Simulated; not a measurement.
# linear Zr-Br chain: one bond drawn out, part 3 of 6

Aim: how does the conductance of a linear Zr-Br chain fall as one bond is opened?

DFT PBE, plane waves, PAW; relaxation of a chain's period (the session's first sound run).

So far, conductance of the lead as this run defines it (G₀): step 3 (the perfect wire) 1.02.

## Step 4: Transmission, stretch of the bond -0.2 Å

This step: DFT PBE, plane waves, PAW; transmission of a junction in a chain.

System of this step: linear Zr-Br chain. The cell holds 12 atoms: 6 Zr and 6 Br. Its edges and angles: a = 7.500 Å, b = 7.500 Å, c = 31.181 Å, α = 90.0°, β = 90.0°, γ = 90.0°. Vacuum lies along a and b. The structure's axis is c.

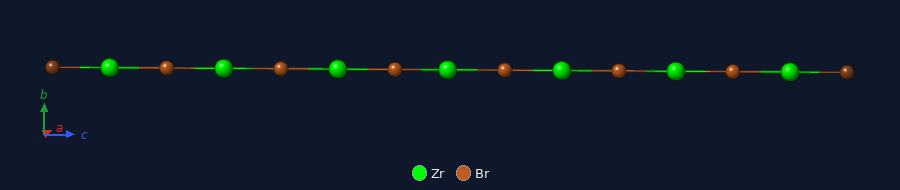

The cell of this step (zirconium green, bromine orange). Some periodic images of atoms are drawn too.

The cell is now read as a scatterer between two semi-infinite leads, named by two sites one period apart. The scattering states in its self-consistent potential are matched to the leads' states at each energy. One point across is taken, as for a wire in vacuum.

The input, input.yaml:

```yaml
crystal:
  lattice:
    - [7.5, 0.0, 0.0]
    - [0.0, 7.5, 0.0]
    - [0.0, 0.0, 31.1808400514]
  atoms:
    - { symbol: Zr, position: [0.5, 0.5, 0.0], spin: 1.3 }
    - { symbol: Br, position: [0.5, 0.5, 0.08386785] }
    - { symbol: Zr, position: [0.5, 0.5, 0.167735699], spin: 1.3 }
    - { symbol: Br, position: [0.5, 0.5, 0.251603549] }
    - { symbol: Zr, position: [0.5, 0.5, 0.335471398], spin: 1.3 }
    - { symbol: Br, position: [0.5, 0.5, 0.419339248] }
    - { symbol: Zr, position: [0.5, 0.5, 0.496792902], spin: 1.3 }
    - { symbol: Br, position: [0.5, 0.5, 0.580660752] }
    - { symbol: Zr, position: [0.5, 0.5, 0.664528602], spin: 1.3 }
    - { symbol: Br, position: [0.5, 0.5, 0.748396451] }
    - { symbol: Zr, position: [0.5, 0.5, 0.832264301], spin: 1.3 }
    - { symbol: Br, position: [0.5, 0.5, 0.91613215] }
magnetization:
  spin_polarized: true
kpoints:
  mp_grid: { grid: [1, 1, 4] }
scf:
  occupations: { method: fermi_dirac, width: 0.05 }
hamiltonian:
  xc: pbe
output:
  transmission:
    e_range: [-2, 2]
    de: 0.035
    kmesh: [1, 1]
    reduced_basis: true
    leads: [[10, 0]]
  dos: { projected: true, e_range: [-4, 3] }
  write_potential: true
  write_density: true
  volumetric_format: npy
```

The run is started by

```sh
> dft run input.yaml --threads 4 --pin off --max-ram 8192MiB --backend cpu --events-out ev --progress --plain --runs-dir out
```

Numbers of over 12 decimals in the logs are rounded to 6 here.

Output:

```text
band count auto-derived: 78, from the close of a first SCF at 74 (N_el = 114.0; filled up to band 57; 74 by the electrons, moments and atoms)
[...]
Crystal: 12 atoms, lattice volume = 1753.922 Å³
Basis set: ecut = 420 eV, 34345 PW (Γ)
Bands: 74, of which v1, the nominal top of the filled ones, is band 57 counted from 1 (56 counted from 0)
Symmetry: 8 space group operations
[...]
k-points: 3 of 4 (time reversal used)
[...]
Starting moments: Σ|m| = 7.8 μB on 6 of 12 sites
[...]
SCF iter  16: F=-41790.439954 eV  HF=-41790.439954 eV  |F-HF|=8.71e-9  |Δ(HF+E_count)|=   1.09e-8  Δρ=3.95e-7 (↑3.95e-7 ↓1.85e-7)  dr2=1.24e-8  dr2_m=5.65e-10  M=17.998 μB ∫|m|=18.464 μB  ethr=2.55e-11  ⟨swp⟩=2.2  Hψ=1317  notcnv=0
SCF 1, on 74 bands, converged in 16 iterations: F = -41790.439954 eV; the run's SCF on all bands comes behind
[...]
The result of the SCF on 74 bands, without forces or a stress, told ahead of the SCF on all bands, whose result is the run's:
SCF converged after 16 iterations
Magnetization: 17.9977 μB (65.9988 up, 48.0012 down)
Absolute magnetization: 18.4633 μB (∫|ρ↑−ρ↓|, with the PAW one-centre terms)
[...]
Per-site moments (μB) at R_I (Å): [(1.305244, 1.078716), (-0.028022, 1.078716), (1.300996, 1.078716), (-0.022986, 1.078716), (1.324469, 1.078716), (-0.028001, 0.996216), (1.094424, 0.996216), (-0.022925, 1.078716), (1.304714, 1.078716), (-0.028149, 1.078716), (1.302207, 1.078716), (-0.025124, 1.078716)]
Free energy (F): -41790.439954 eV
[...]
Internal energy: -41790.310592 eV  (E = F + TS)
E sigma→0 (E₀):  -41790.375273 eV
Entropy (-TS):   -0.129362 eV (-10.780 meV/atom)
Fermi energy:    -0.858829 eV
[...]
--- Band table (eV; the first three rows and the last of 6) ---
  k-point 0 ↑: bands = [... 53 lower, -1.7087, -1.4268, -1.4268, -1.3933, -1.3763, -1.3721, -1.3368, -1.3333, ... 13 higher]
  k-point 1 ↑: bands = [... 53 lower, -1.7131, -1.4070, -1.4070, -1.3920, -1.3823, -1.3649, -1.3442, -1.3274, ... 13 higher]
  k-point 2 ↑: bands = [... 53 lower, -1.7225, -1.3891, -1.3874, -1.3648, -1.3648, -1.3577, -1.3515, -1.3241, ... 13 higher]
  k-point 2 ↓: bands = [... 53 lower, -0.0788, -0.0086, -0.0086, 0.0376, 0.0376, 0.4541, 0.4708, 0.5085, ... 13 higher]
Bands: 78, of which v1, the nominal top of the filled ones, is band 57 counted from 1 (56 counted from 0)
[...]
SCF iter   1: F=—  HF=-41790.440509 eV  |F-HF|=—  |Δ(HF+E_count)|=         —  Δρ=6.48e-7 (↑6.48e-7 ↓2.51e-7)  dr2=1.70e-8  dr2_m=1.57e-9  M=17.998 μB ∫|m|=18.464 μB  β_m=0.65  ethr=2.36e-7  ⟨swp⟩=4.7  Hψ=3596  notcnv=0
eigensolver tolerance schedule: the retry pair's looser diagonalisation over-reported the residual by 15841.80 of it (diagonalisation noise at an unbounded share of the residual, at the tolerance the schedule requests for it); recorded, not acted on — ethr = c·dr2/N_el stays at c = 1.0e-1
[...]
SCF iter   2: F=—  HF=-41790.439955 eV  |F-HF|=—  |Δ(HF+E_count)|=   5.55e-4  Δρ=4.95e-7 (↑4.95e-7 ↓1.80e-7)  dr2=1.93e-8  dr2_m=8.11e-10  M=17.998 μB ∫|m|=18.464 μB  β_m=0.30  ethr=1.49e-11  ⟨swp⟩=5.0  Hψ=1465  notcnv=0
SCF iter   3: F=-41790.439955 eV  HF=-41790.439955 eV  |F-HF|=3.03e-8  |Δ(HF+E_count)|=   1.16e-9  Δρ=5.67e-7 (↑5.67e-7 ↓1.08e-7)  dr2=3.41e-8  dr2_m=1.22e-9  M=17.998 μB ∫|m|=18.464 μB  ethr=1.49e-11  ⟨swp⟩=5.2  Hψ=1305  notcnv=0
SCF 2 converged in 3 iterations: F = -41790.439955 eV  dr2 = 3.41e-8
transmission: 78 of 468 steps passed
transmission: 117 of 468 steps passed
[...]
transmission: 468 of 468 steps passed
Symmetry: 4 space group operations
[...]
SCF iter   4: F=—  HF=-41790.900607 eV  |F-HF|=—  |Δ(HF+E_count)|=   6.91e-1  Δρ=1.00e-2 (↑1.00e-2 ↓3.28e-4)  dr2=1.75e1  dr2_m=3.94e-1  M=17.937 μB ∫|m|=18.457 μB  ethr=1.85e-6  ⟨swp⟩=1.0  Hψ=1995  notcnv=0
[...]
WARN: The output density's exchange-correlation potential varies sharply where the density is thin. Do not read a vacuum level from v_tot or v_xc, or from such a field of the output density. On a cell that repeats whose density bears no net charge and no dipole along the vacuum's axis use v_es (v_loc + v_h of the components); under efield.dipole_correction with no amplitude use v_es + v_field, which holds any externa [...]
SCF converged after 19 iterations (16 of them on 74 bands)
Magnetization: 17.9977 μB (65.9988 up, 48.0012 down)
Absolute magnetization: 18.4633 μB (∫|ρ↑−ρ↓|, with the PAW one-centre terms)
[...]
Per-site moments (μB) at R_I (Å): [(1.305288, 1.078716), (-0.028022, 1.078716), (1.300978, 1.078716), (-0.022988, 1.078716), (1.324484, 1.078716), (-0.027999, 0.996216), (1.094428, 0.996216), (-0.022927, 1.078716), (1.304697, 1.078716), (-0.028150, 1.078716), (1.302194, 1.078716), (-0.025124, 1.078716)]
Free energy (F): -41790.439955 eV
[...]
Internal energy: -41790.310588 eV  (E = F + TS)
E sigma→0 (E₀):  -41790.375271 eV
Entropy (-TS):   -0.129367 eV (-10.781 meV/atom)
Fermi energy:    -0.858841 eV
[...]
--- Band table (eV; the first three rows and the last of 6) ---
  k-point 0 ↑: bands = [... 53 lower, -1.7087, -1.4268, -1.4268, -1.3933, -1.3763, -1.3721, -1.3368, -1.3333, ... 17 higher]
  k-point 1 ↑: bands = [... 53 lower, -1.7131, -1.4070, -1.4070, -1.3921, -1.3823, -1.3649, -1.3442, -1.3275, ... 17 higher]
  k-point 2 ↑: bands = [... 53 lower, -1.7226, -1.3891, -1.3874, -1.3648, -1.3648, -1.3577, -1.3515, -1.3241, ... 17 higher]
  k-point 2 ↓: bands = [... 53 lower, -0.0788, -0.0086, -0.0086, 0.0376, 0.0376, 0.4541, 0.4708, 0.5085, ... 17 higher]
--- Transmission ---
  basis      : 497 plane waves across, 39 finite elements along
  points     : 1, standing for a mesh of 1 x 1
[...]
crystal 0  : Zr1Br1, at the sites [10, 0], period 5.2301 Å, over 31.38 Å; its Hamiltonian steps by up to 10.8 meV
[...]
filled         : 45.0 meV under the level at which it is neutral
    channels       : 2.000000e0 up, 0.000000e0 down
[...]
slowest decay  : 0.2565 /Å at (0.0000, 0.0000)
  junction   : crystal 0 to crystal 0, 3.22 to 29.18 Å
    transmission   : 1.864130e0 up, 0.000000e0 down
    error estimate : 4.527549e-4 up, 0.000000e0 down from the reduction of the transverse basis, at the most 8.310704e-3 at -0.530000 eV
    conductance    : 1.2875e14 S/m² at 300 K (1.2925e14 on every other energy)
    error estimate : 0.4 % from the energy spacing and 0.0 % from band edges of the leads and from resonances (wavevectors taken as independent; lower de), 0.0 % from the reduction of the transverse basis, 0.5 % from the steps of its leads' Hamiltonians or their offsets (lay more layers), 1.2 % from the distance to neutral
    resistance     : 5.8271e-4 Ω µm² beyond half of each lead's own
```

It took 2.6 min on 4 threads of Intel Xeon Platinum 8488C (Sapphire Rapids), shared host; peak memory 3.2 GiB; 9.3 min of CPU time.

This step gave:

| Property | Result |
| --- | --- |
| energy at zero smearing | -41790.3753 eV |
| total moment | 18.00 μB |
| absolute moment | 18.46 μB |
| transmission at the energy nearest the Fermi level, spin up | 1.864 |
| transmission at the energy nearest the Fermi level, spin down | 0 |
| step of the lead's Hamiltonian | 10.8 meV |
| conductance of the lead as this run defines it | 1.011 G₀ |
| slowest decay in the lead at the energy nearest the Fermi level | 0.2565 Å⁻¹ |
| conductance of the junction | 0.9347 G₀ |

Transmission against energy, zero at the Fermi level:

| energy (eV) | spin up | spin down |
| --- | --- | --- |
| -2.0000 | 0 | 0 |
| -1.7550 | 0 | 0 |
| -1.5100 | 0 | 0 |
| -1.2650 | 0 | 0 |
| -0.9850 | 0.718 | 0 |
| -0.8800 | 0.906 | 0 |
| -0.7400 | 0 | 0 |
| -0.4950 | 2.41 | 0 |
| -0.2500 | 1.84 | 0 |
| -0.0050 | 1.86 | 0 |
| 0.1000 | 2.43 | 0 |
| 0.2400 | 1.86 | 0 |
| 0.4850 | 1.84 | 0.803 |
| 0.7650 | 1.76 | 0.872 |
| 1.0100 | 0.592 | 1.89 |
| 1.2550 | 0.716 | 1.91 |
| 1.3950 | 0.870 | 2.78 |
| 1.5000 | 0.903 | 1.92 |
| 1.7450 | 0.939 | 2.66 |

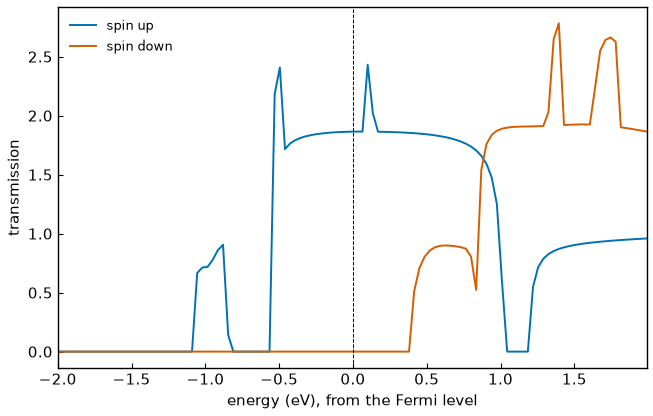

Transmission, plotted against energy.

The open channels of the lead by energy, zero at the Fermi level:

| energy (eV) | spin up | spin down |
| --- | --- | --- |
| -1.195 | 0 | 0 |
| -0.985 | 1 | 0 |
| -0.810 | 0 | 0 |
| -0.600 | 0 | 0 |
| -0.390 | 2 | 0 |
| -0.215 | 2 | 0 |
| -0.005 | 2 | 0 |
| 0.205 | 2 | 0 |
| 0.415 | 2 | 1 |
| 0.590 | 2 | 1 |
| 0.800 | 2 | 1 |
| 1.010 | 2 | 2 |
| 1.185 | 0 | 2 |
| 1.395 | 1 | 3 |
| 1.605 | 1 | 2 |
| 1.815 | 1 | 2 |

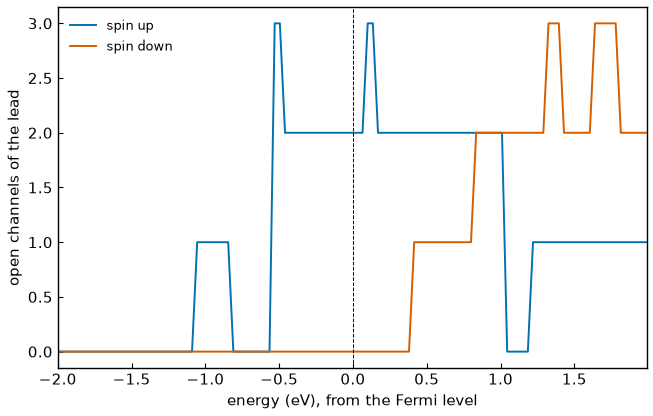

Open channels of the lead against energy.

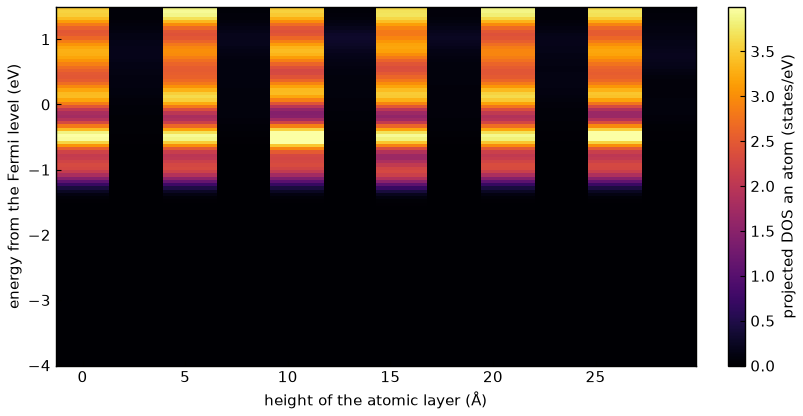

Projected DOS an atom over height of the atomic layer and energy from the Fermi level. Layers: Zr Br Zr Br Zr Br Zr Br Zr Br Zr Br (hydrogen named only where alone); broadened by a Gaussian of 0.15 eV, since few k-points sample the long cell.

Site moment by atom:

| atom | site moment (μB) |
| --- | --- |
| Zr1 | 1.31 |
| Br2 | -0.03 |
| Zr3 | 1.30 |
| Br4 | -0.02 |
| Zr5 | 1.32 |
| Br6 | -0.03 |
| Zr7 | 1.09 |
| Br8 | -0.02 |
| Zr9 | 1.30 |
| Br10 | -0.03 |
| Zr11 | 1.30 |
| Br12 | -0.03 |

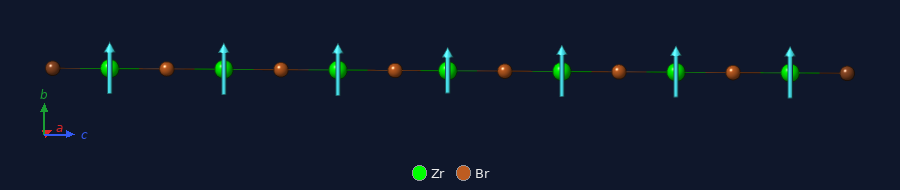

Site moment as arrows, the longest 1.32 μB. Up and down stand for the sign. Arrows give size and sign along the axis of quantisation, drawn up and down the page. Some periodic images of atoms are drawn too.

By hand: the program gives 1.2875 × 10^14 S/m² over the cell's cross-section of 56.25 Å² = 5.625 × 10^-19 m², so one cell conducts 7.242 × 10^-5 S. Divided by G0 = 2e²/h = 7.748 × 10^-5 S this is 0.935 G0, a resistance of 13.8 kΩ.

The conductance is 0.935 G₀, with 2 spin-up and 0 spin-down channels open in the lead. The lead's Hamiltonian steps by 10.8 meV, which the program lets pass, though it counts in the error estimate.

[end of part 3 of 6]

[Logs are printed without paths, hosts, clocks, repeated set-up lines and the standing remarks that a program may print on its own settings, such as how far it seeks lower states.]

[Hosts, paths, dates, database ids (printed as entryN), source tags and the programs' standing remarks are cut or masked in the printed files.]
